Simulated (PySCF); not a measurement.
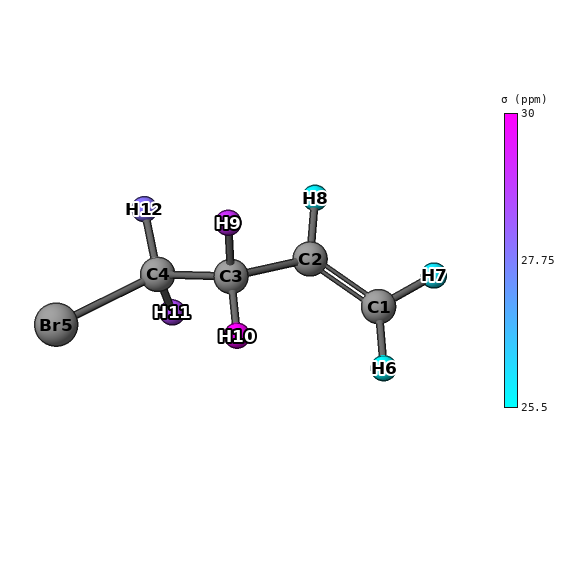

Atoms are coloured by their isotropic NMR shieldings (H only, the others grey). Geometry: a frame of a GFN2-xTB molecular-dynamics simulation, not a minimum. Method: GIAO PBE0/pcSseg-1 NMR shielding, non-relativistic, gas phase (PySCF 2.14.0).

### Which H atom is the most shielded (lowest chemical shift)?

H10 (29.95 ppm).

### Which H atom is the least shielded (highest chemical shift)?

H6 (25.63 ppm).

### How wide is the range of H shifts?

4.32 ppm.

Give the isotropic NMR shieldings of the H atoms atom by atom.

| atom | σ (ppm) |
| --- | --- |
| H6 | 25.63 |
| H7 | 25.87 |
| H8 | 25.71 |
| H9 | 29.13 |
| H10 | 29.95 |
| H11 | 28.68 |
| H12 | 27.94 |

The PBE0/pcSseg-1 NMR shielding run behind this (12 atoms in its input) took 35 s (wall time) on one thread (processor not recorded).
